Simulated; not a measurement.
# C₃H₄FeN₃O₂···H₂O (charge −1, quintet): what the fields show

```json
{"atom": "Fe", "x (Å)": "-0.6698", "y (Å)": "0.0032", "z (Å)": "-0.0263"}
{"atom": "O", "x (Å)": "-0.8301", "y (Å)": "-0.1339", "z (Å)": "2.3041"}
{"atom": "H", "x (Å)": "-0.2924", "y (Å)": "-0.9279", "z (Å)": "2.4215"}
{"atom": "H", "x (Å)": "-1.7496", "y (Å)": "-0.4154", "z (Å)": "2.3723"}
{"atom": "O", "x (Å)": "-0.6824", "y (Å)": "0.1421", "z (Å)": "-2.3623"}
{"atom": "H", "x (Å)": "-0.1251", "y (Å)": "0.9277", "z (Å)": "-2.4400"}
{"atom": "H", "x (Å)": "-1.5900", "y (Å)": "0.4385", "z (Å)": "-2.4938"}
{"atom": "O", "x (Å)": "3.4343", "y (Å)": "-0.0120", "z (Å)": "0.1198"}
{"atom": "H", "x (Å)": "2.8345", "y (Å)": "-0.7592", "z (Å)": "0.2417"}
{"atom": "H", "x (Å)": "2.8504", "y (Å)": "0.7395", "z (Å)": "-0.0440"}
{"atom": "C", "x (Å)": "-2.7322", "y (Å)": "0.0059", "z (Å)": "-0.0777"}
{"atom": "N", "x (Å)": "-3.8995", "y (Å)": "0.0008", "z (Å)": "-0.0851"}
{"atom": "C", "x (Å)": "0.5052", "y (Å)": "1.7103", "z (Å)": "-0.2254"}
{"atom": "N", "x (Å)": "1.2592", "y (Å)": "2.5411", "z (Å)": "-0.5477"}
{"atom": "C", "x (Å)": "0.4793", "y (Å)": "-1.7117", "z (Å)": "0.2408"}
{"atom": "N", "x (Å)": "1.2083", "y (Å)": "-2.5489", "z (Å)": "0.6021"}
```

Geometry: PBE0-D4/def2-SVPD.

The calculation used an electronic-structure code, UKS PBE0-D4/def2-TZVPD.

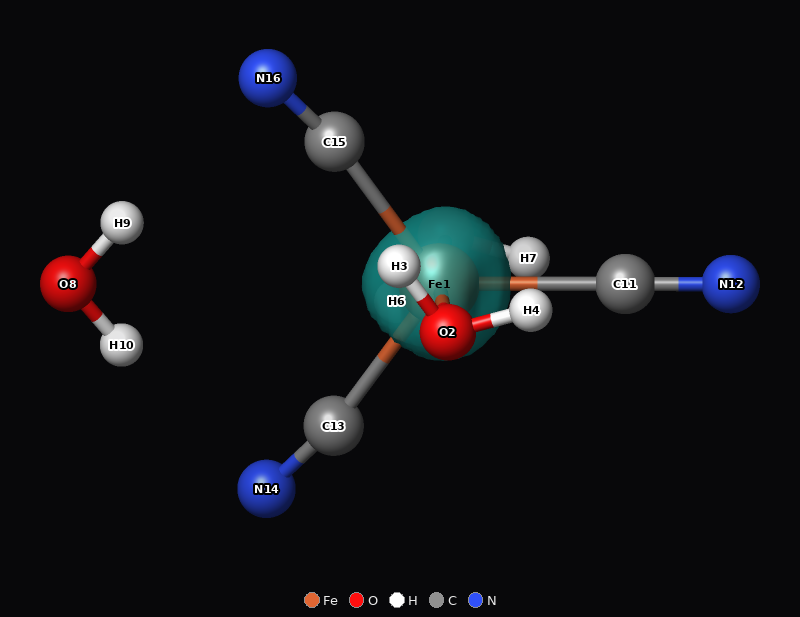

Figure 1. Isosurfaces of the spin density at +0.3 (teal) and −0.3 e/Å³ (pink), seen from one side.

### Which atoms carry the spin?

The unpaired spin (4 electrons) lies mostly on Fe1 (about 3.7), in electrons by Hirshfeld's partition. Only one sign reaches the isovalue.

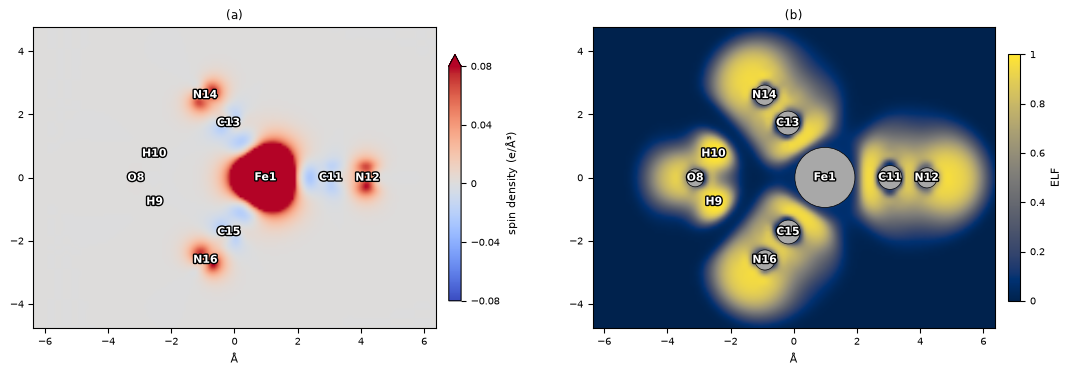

Figure 2. (a) spin density (α minus β); (b) ELF on the plane of atoms H9, O8 and H10. Grey discs cover the atomic cores in the ELF map.

### What does the map show?

The plane passes through Fe, O, H, C and N nuclei.
N16···H9 (2.44 Å): the ELF dips to about 0.05 between them: by its geometry a hydrogen bond between the two molecules, with no shared pair.
C–N (1.17 Å): the ELF peaks at about 0.85 between the atoms: a short, multiple covalent bond.
C–Fe (2.06 Å): the ELF peaks at about 0.95 in the valence shell of C, 0.6 Å from its nucleus, and is about 0.30 at the midpoint.
O–H (0.97 Å): the ELF climbs to about 1 towards the hydrogen, as it does in any bond to H; a covalent bond by its length.
The ELF also peaks beside N16, O8, N12 and N14, away from the bonds: non-bonding electrons, paired or unpaired.

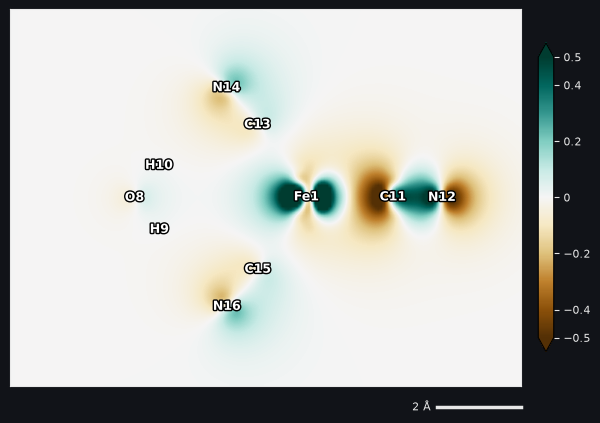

Figure 3. The HOMO (α) on the plane of atoms H9, O8 and H10 (values in Å⁻³ᐟ²; the overall sign is arbitrary).

### Where does this orbital lie, and at what energy?

By Hirshfeld shares it lies mainly on Fe1 (about 40 %), C11 (about 25 %), N12 (about 15 %), O2 (about 5 %) and O5 (about 5 %). Its energy is −4.58 eV.

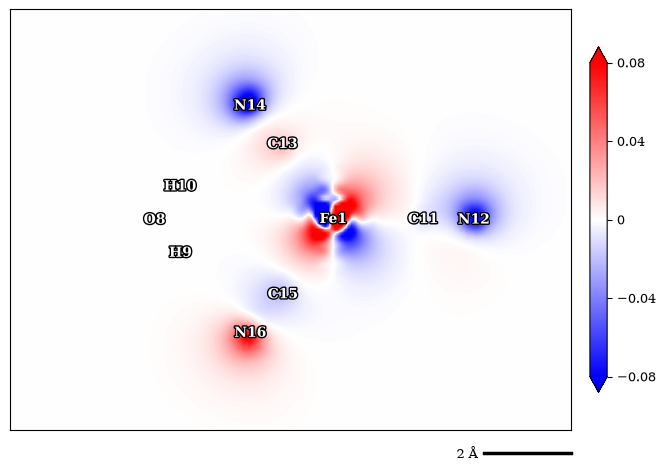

Figure 4. The HOMO (β) on the plane of atoms H9, O8 and H10 (values in Å⁻³ᐟ²; the overall sign is arbitrary).

### Where does this orbital lie, and at what energy?

By Hirshfeld shares it lies mainly on Fe1 (about 85 %). Its energy is −3.31 eV.

Time and hardware: the PBE0-D4/def2-TZVPD single point behind this (16 atoms in its input) needed 1.9 min on 4 threads of Intel Xeon 6975P-C. Command: `dft run in.yaml --threads 4 --pin off --events-out ev --progress --plain --max-ram 8704MiB`. The host was shared with other jobs. The program was a development build.
